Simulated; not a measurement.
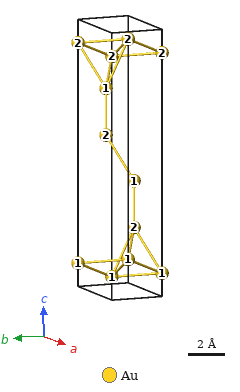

Starting structure of a crystal of Au (built on the O_166 type) (coarse preliminary run). A ball-and-stick model of the conventional cell (3 times the calculation's cell), seen from a free direction. Lengths and directions refer to the drawn axes.

Case: O type (R-3m, No. 166).

All numbers below come from DFT PBE, scalar-relativistic, plane waves, PAW.

Input file:
```yaml
crystal:
  lattice:
    - [1.4262822475, 0.8234644396, 5.3169597523]
    - [-1.4262822475, 0.8234644396, 5.3169597523]
    - [0.0, -1.6469288791, 5.3169597523]
  atoms:
    - { symbol: Au, position: [0.0875214712, 0.0875214712, 0.0875214712] }
    - { symbol: Au, position: [0.9124785288, 0.9124785288, 0.9124785288] }
basis:
  ecutwfc: 420
kpoints:
  mp_grid: { grid: [9, 9, 9] }
hamiltonian:
  xc: pbe
scf:
  occupations: { method: gaussian, width: 0.1 }
  lower_state_search: "off"
output:
  forces: true
  stress: true
  eigenvalues: true
relax:
  adjacent_minimum: "off"
  f_tol: 0.04
  max_steps: 70
  cell: { stress_tol: 0.4 }
```

**What does the optimiser find from here?**

The largest moves relative to the cell, 0.005 Å, are those of Au1 and Au2. Au1 goes along +c. The volume changes by +0.2 %, with a = b 2.853 → 2.867 Å (+0.5 %), c 15.951 → 15.816 Å (−0.8 %). Some distances before and after: Au1–Au2 3.015 → 2.993 Å, Au1–Au1 2.853 → 2.867 Å, Au1–Au2 (another image) 2.792 → 2.778 Å. The space group stays R-3m (No. 166). Over 2 accepted moves (3 points after the start) the energy falls by 1.0 meV per atom. Largest force component: 0.024 eV/Å at the start, 0.013 eV/Å at the end. The pressure goes from 0.29 to −0.06 GPa. The SCF was repeated once at an unchanged geometry on a basis and grid sized afresh for the cell, which shifted the energy by less than 0.05 meV per atom at most. The run took about 13 core-seconds on a shared host.

The structure at the end:

```
CELL_PARAMETERS angstrom
1.43345 0.82761 5.27215
-1.43345 0.82761 5.27215
0.00000 -1.65521 5.27215
ATOMIC_POSITIONS crystal
Au 0.08782 0.08782 0.08782
Au 0.91218 0.91218 0.91218
```

The end point in the same view:

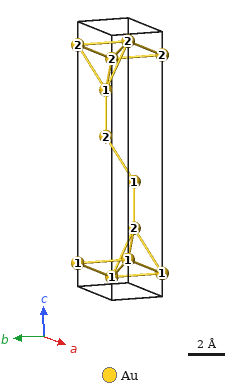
